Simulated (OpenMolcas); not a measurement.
**Run report: CH₇NOSi, excited-state calculation (part 1 of 4)**

System: CH₇NOSi, SMILES OCN[SiH3].
Method: CASPT2/ANO-S-VDZ (OpenMolcas 26.06).

The geometry comes from this level: PBE0-D4/def2-TZVP.

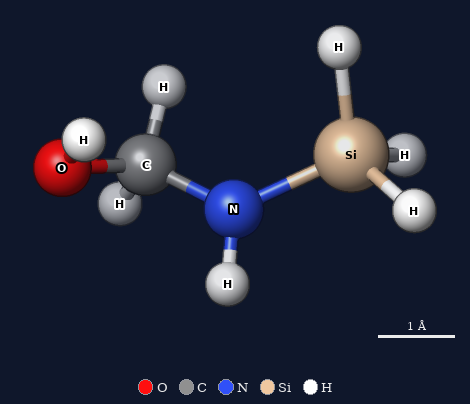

The structure as given in the input (ball-and-stick view, seen at a tilt). Bond lengths as drawn: C–H 1.09 to 1.10 Å, C–N 1.43 Å, C–O 1.41 Å, H–N 1.01 Å, H–O 0.96 Å, H–Si 1.49 Å and N–Si 1.72 Å.

**Input file**
```
* CH7NOSi CASPT2

&gateway
  coord
  11
  angstrom
  O       -1.208000       1.808500      -0.668400
  C       -0.009800       1.197800      -0.260600
  N        0.021500      -0.204300      -0.552200
  Si       0.472500      -1.425900       0.571200
  H       -1.930700       1.291100      -0.299300
  H        0.776900       1.753100      -0.781300
  H        0.150800       1.320600       0.820400
  H        0.033200      -0.410500      -1.539700
  H       -0.212700      -1.140500       1.860100
  H        1.934400      -1.515500       0.858100
  H        0.037100      -2.731600       0.012700
  basis
  ANO-S-VDZ
  group
  NoSym

&seward

&rasscf
  fileorb
  $CurrDir/step2.RasOrb
  spin
  1
  nactel
  8 0 0
  inactive
  17
  ras2
  7
  ciroot
  3 3 1
  orblisting
  Nothing

&caspt2
  xmultistate
  all
  dwms
  1
  dwtype
  2
  ipea
  0
  imaginary
  0.1
  focktype
  G2
```

Machine: 1 thread of Intel Xeon (Granite Rapids), 64 GiB of memory available, shared host.

Run as:
```bash
export MOLCAS_MEM=1860
pymolcas step8.input > step8.log
```

**Output**
```
--- Start Module: gateway ---

                                              &GATEWAY

                       available to each process: 1.9 GB of memory, 1 thread

++    Symmetry information:
      ---------------------

                    Character Table for C1

                             E
                    a        1  x, y, xy, Rz, z, xz, Ry, yz, Rx, I
--

++    Basis set information:
      ----------------------

      Basis set label: O.ANO-S...3S2P.

      Electronic valence basis set:
      ------------------
      Associated Effective Charge   8.000000 au
      Associated Actual Charge      8.000000 au
      Nuclear Model: Point charge

      Shell  nPrim  nBasis  Cartesian Spherical Contaminant
         s      10       3        X
         p       6       2        X

      Basis set label: C.ANO-S...3S2P.

      Electronic valence basis set:
      ------------------
      Associated Effective Charge   6.000000 au
      Associated Actual Charge      6.000000 au
      Nuclear Model: Point charge

      Shell  nPrim  nBasis  Cartesian Spherical Contaminant
         s      10       3        X
         p       6       2        X

      Basis set label: N.ANO-S...3S2P.

      Electronic valence basis set:
      ------------------
      Associated Effective Charge   7.000000 au
      Associated Actual Charge      7.000000 au
      Nuclear Model: Point charge

      Shell  nPrim  nBasis  Cartesian Spherical Contaminant
         s      10       3        X
         p       6       2        X

      Basis set label: SI.ANO-S...4S3P.

      Electronic valence basis set:
      ------------------
      Associated Effective Charge  14.000000 au
      Associated Actual Charge     14.000000 au
      Nuclear Model: Point charge

      Shell  nPrim  nBasis  Cartesian Spherical Contaminant
         s      13       4        X
         p      10       3        X

      Basis set label: H.ANO-S...2S.

      Electronic valence basis set:
      ------------------
      Associated Effective Charge   1.000000 au
      Associated Actual Charge      1.000000 au
      Nuclear Model: Point charge

      Shell  nPrim  nBasis  Cartesian Spherical Contaminant
         s       7       2        X
--

++    Molecular structure info:
      -------------------------

                    ************************************************
                    **** Cartesian Coordinates / bohr, angstrom ****
                    ************************************************

     Center  Label                x              y              z                     x              y              z
        1      O1              -2.282789       3.417570      -1.263093             -1.208000       1.808500      -0.668400
        2      C2              -0.018519       2.263514      -0.492463             -0.009800       1.197800      -0.260600
        3      N3               0.040629      -0.386071      -1.043507              0.021500      -0.204300      -0.552200
        4      SI4              0.892896      -2.694560       1.079412              0.472500      -1.425900       0.571200
        5      H5              -3.648494       2.439825      -0.565595             -1.930700       1.291100      -0.299300
        6      H6               1.468128       3.312879      -1.476443              0.776900       1.753100      -0.781300
        7      H7               0.284971       2.495572       1.550331              0.150800       1.320600       0.820400
        8      H8               0.062739      -0.775733      -2.909611              0.033200      -0.410500      -1.539700
        9      H9              -0.401945      -2.155233       3.515080             -0.212700      -1.140500       1.860100
       10      H10              3.655486      -2.863880       1.621574              1.934400      -1.515500       0.858100
       11      H11              0.070109      -5.161976       0.024000              0.037100      -2.731600       0.012700

                    ***************************************
                    *    InterNuclear Distances / bohr    *
                    ***************************************

               1 O1            2 C2            3 N3            4 SI4           5 H5            6 H6
    1 O1       0.000000
    2 C2       2.655680        0.000000
    3 N3       4.462530        2.706926        0.000000
    4 SI4      7.275331        5.280527        3.249964        0.000000
    5 H5       1.818691        3.634990        4.671587        7.049269        0.000000
    6 H6       3.758438        2.068696        3.988410        6.553824        5.269885        0.000000
    7 H7       3.919034        2.078212        3.884787        5.246791        4.466811        3.351002
    8 H8       5.079007        3.884100        1.906481        4.503706        5.441275        4.554759
    9 H9       7.577904        5.977686        4.909838        2.810688        6.950291        7.636276
   10 H10      9.112685        6.652641        5.129267        2.820375        9.287687        7.248075
   11 H11      8.988956        7.443956        4.893844        2.806958        8.483102        8.719458

               7 H7            8 H8            9 H9           10 H10          11 H11
    7 H7       0.000000
    8 H8       5.535514        0.000000
    9 H9       5.095299        6.587534        0.000000
   10 H10      6.331602        6.148157        4.533243        0.000000
   11 H11      7.811139        5.276861        4.631520        4.548452        0.000000

                    *******************************************
                    *    InterNuclear Distances / angstrom    *
                    *******************************************

               1 O1            2 C2            3 N3            4 SI4           5 H5            6 H6
    1 O1       0.000000
    2 C2       1.405325        0.000000
    3 N3       2.361469        1.432444        0.000000
    4 SI4      3.849939        2.794335        1.719807        0.000000
    5 H5       0.962410        1.923554        2.472097        3.730312        0.000000
    6 H6       1.988880        1.094707        2.110576        3.468134        2.788703        0.000000
    7 H7       2.073863        1.099742        2.055741        2.776482        2.363734        1.773274
    8 H8       2.687695        2.055377        1.008866        2.383258        2.879399        2.410275
    9 H9       4.010054        3.163255        2.598175        1.487352        3.677936        4.040943
   10 H10      4.822225        3.520426        2.714291        1.492478        4.914832        3.835516
   11 H11      4.756751        3.939172        2.589711        1.485378        4.489064        4.614139

               7 H7            8 H8            9 H9           10 H10          11 H11
    7 H7       0.000000
    8 H8       2.929268        0.000000
    9 H9       2.696316        3.485973        0.000000
   10 H10      3.350539        3.253465        2.398889        0.000000
   11 H11      4.133477        2.792394        2.450895        2.406937        0.000000

                    **************************************
                    *    Valence Bond Angles / degree    *
                    **************************************
                          Atom centers                 Phi
                      2 C2       1 O1       5 H5       107.18
                      1 O1       2 C2       3 N3       112.64
                      1 O1       2 C2       6 H6       104.73
                      1 O1       2 C2       7 H7       111.18
                      3 N3       2 C2       6 H6       112.58
                      3 N3       2 C2       7 H7       107.83
                      6 H6       2 C2       7 H7       107.82
                      2 C2       3 N3       8 H8       113.55
                      9 H9       4 SI4     10 H10      107.23
                      9 H9       4 SI4     11 H11      111.07
                     10 H10      4 SI4     11 H11      107.86

           ***************************************************************
           *              Valence Dihedral Angles / degree               *
           ***************************************************************
                    Atom centers                       Phi1     Phi2     Theta
           5 H5       1 O1       2 C2       6 H6        107.18   104.73   174.46
           5 H5       1 O1       2 C2       7 H7        107.18   111.18   -69.36
           3 N3       2 C2       1 O1       5 H5        112.64   107.18    51.79
           1 O1       2 C2       3 N3       8 H8        112.64   113.55    66.37
           6 H6       2 C2       3 N3       8 H8        112.58   113.55   -51.78
           7 H7       2 C2       3 N3       8 H8        107.83   113.55  -170.59
--

            Nuclear Potential Energy            173.72816035 au

--- Stop Module: gateway /rc=_RC_ALL_IS_WELL_ ---

--- Start Module: seward ---

                                              &SEWARD

                       available to each process: 1.9 GB of memory, 1 thread

               SEWARD will generate:
                  Multipole Moment integrals up to order  2
                  Kinetic Energy integrals
                  Nuclear Attraction integrals (point charge)
                  One-Electron Hamiltonian integrals
                  Velocity integrals
                  Orbital angular momentum around ( -0.1257  -0.0220  -0.1136 )
                  Velocity quadrupole around ( -0.1257  -0.0220  -0.1136 )
                  Two-Electron Repulsion integrals

                   Integrals are discarded if absolute value <: 1.00E-14
                   Integral cutoff threshold is set to       <: 1.00E-16

            Nuclear Potential Energy            173.72816035 au

      Basis set specifications :
      Symmetry species         a
      Basis functions           54

--- Stop Module: seward /rc=_RC_ALL_IS_WELL_ ---

--- Start Module: rasscf ---

                                              &RASSCF

                       available to each process: 1.9 GB of memory, 1 thread

      Header of the ONEINT file:
      --------------------------

      OrdInt status: non-squared

      Cartesian coordinates in angstrom:
      -----------------------------------------------------
      No.  Label        X            Y            Z
      -----------------------------------------------------
       1   O1        -1.20800000   1.80850000  -0.66840000
       2   C2        -0.00980000   1.19780000  -0.26060000
       3   N3         0.02150000  -0.20430000  -0.55220000
       4   SI4        0.47250000  -1.42590000   0.57120000
       5   H5        -1.93070000   1.29110000  -0.29930000
       6   H6         0.77690000   1.75310000  -0.78130000
       7   H7         0.15080000   1.32060000   0.82040000
       8   H8         0.03320000  -0.41050000  -1.53970000
       9   H9        -0.21270000  -1.14050000   1.86010000
      10   H10        1.93440000  -1.51550000   0.85810000
      11   H11        0.03710000  -2.73160000   0.01270000
      -----------------------------------------------------
      Nuclear repulsion energy =  173.72816035

++    Wave function specifications:
      -----------------------------

      Number of closed shell electrons          34
      Number of electrons in active shells       8
      Max number of holes in RAS1 space          0
      Max nr of electrons in RAS3 space          0
      Number of inactive orbitals               17
      Number of active orbitals                  7
      Number of secondary orbitals              30
      Spin quantum number                      0.0
      State symmetry                             1
--

++    Orbital specifications:
      -----------------------

      Symmetry species                           1
                                                 a
      Frozen orbitals                            0
      Inactive orbitals                         17
      Active orbitals                            7
      RAS1 orbitals                              0
      RAS2 orbitals                              7
      RAS3 orbitals                              0
      Secondary orbitals                        30
      Deleted orbitals                           0
      Number of basis functions                 54
--

++    CI expansion specifications:
      ----------------------------

      Number of CSFs                           490
      Number of spin combinations              630
      Number of determinants                  1225
      Number of root(s) required                 3
      Root chosen for geometry opt.              3
      CI roots used                              1     2     3
      weights                                0.333 0.333 0.333
      highest root included in the CI            3
      max. size of the explicit Hamiltonian    200
--

++    Optimization specifications:
      ----------------------------

      RASSCF algorithm: Conventional
      Maximum number of macro iterations       200
      Maximum number of SX iterations          100
      Threshold for RASSCF energy            1.000E-08
      Threshold for max MO rotation          1.000E-01
      Threshold for max BLB element          1.000E-04
      Level shift parameter                  5.000E-01
      Make Quasi-Newton update
--

      The MO-coefficients are taken from the file:
      step2.RasOrb
      Title: RASSCF average (pseudo-natural) orbitals

      Total molecular charge    0.00

      ************************************************************************************************************************
      *                                            Wave function control section                                             *
      ************************************************************************************************************************

                                         RASSCF iterations: Energy and convergence statistics
                                         ----------------------------------------------------

          iter iter root      energy       change     param      element    value   shift minimum  type update hh:mm:ss
 Nr of preliminary CI iterations:   3
        1   1    4    0  -459.90930895    0.00E+00  -2.32E-04   10  24 1  2.07E-05   0.31   0.00    SX    NO    0:00:00
        2   1    4    0  -459.90930896   -9.49E-09  -9.99E-05   10  24 1  8.97E-06   0.31   0.00    SX    NO    0:00:00
        3   1    4    0  -459.90930896   -2.24E-09  -5.09E-05   24  26 1 -4.37E-06   0.31   0.00    SX    NO    0:00:00
        4   5    4    0  -459.90930968   -7.25E-07*  1.91E-04   10  24 1 -1.63E-05   0.31   0.00    SX    NO    0:00:00
        5   1    4    0  -459.90930969   -3.49E-09   1.44E-04   10  24 1 -6.60E-06   0.31   1.47    QN   YES    0:00:00
      Convergence after  5 iterations
        6   1    4    0  -459.90930969   -8.68E-10   1.44E-04   20  49 1 -4.22E-06   0.31   1.47    QN   YES    0:00:00

      ************************************************************************************************************************
                                                      Wave function printout:
                       occupation of active orbitals, and spin coupling of open shells (u,d: Spin up or down)
      ************************************************************************************************************************

      Note: transformation to natural orbitals
      has been made, which may change the order of the CSFs.

      printout of CI-coefficients larger than  0.05 for root  1
      energy=    -460.084290
      conf/sym  1111111     Coeff  Weight
             1  2222000  -0.98023 0.96085
             4  222u0d0   0.12218 0.01493
             6  2220020   0.06365 0.00405
            31  2u22d00  -0.05930 0.00352

      printout of CI-coefficients larger than  0.05 for root  2
      energy=    -459.849428
      conf/sym  1111111     Coeff  Weight
             2  222ud00   0.77804 0.60534
             5  2220ud0   0.05958 0.00355
             7  222u00d  -0.60970 0.37174

      printout of CI-coefficients larger than  0.05 for root  3
      energy=    -459.794212
      conf/sym  1111111     Coeff  Weight
             2  222ud00   0.60689 0.36831
             7  222u00d   0.77743 0.60440
             9  22200ud   0.06167 0.00380
            51  u222d00  -0.05312 0.00282

      Natural orbitals and occupation numbers for root  1
      sym 1:   1.999331   1.994433   1.996182   1.976578   0.005535   0.023943   0.003998

      Natural orbitals and occupation numbers for root  2
      sym 1:   1.989354   1.993650   1.998934   1.001930   0.999639   0.012928   0.003565

      Natural orbitals and occupation numbers for root  3
      sym 1:   1.986208   1.994156   1.997847   1.028439   0.005403   0.014534   0.973412

      ************************************************************************************************************************
      *                                                    Final results                                                     *
      ************************************************************************************************************************

++    Final optimization conditions:
      ------------------------------

      Average CI energy                            -459.90930969
      RASSCF energy for state  3                   -459.79421168
      Super-CI energy                                -0.00000000
      RASSCF energy change                            0.00000000
      Max change in MO coefficients               1.138E-04
      Max non-diagonal density matrix element     1.442E-04
      Maximum BLB matrix element                 -4.218E-06
      (orbital pair  20,  49 in symmetry   1)
      Norm of electronic gradient            8.195E-02
--

      Final state energy(ies):
      ------------------------
```

The OpenMolcas run behind this (11 atoms in its input) took 4.8 s of wall time on one thread of Intel Xeon 6975P-C (Granite Rapids). The machine was shared, so the time is rough.
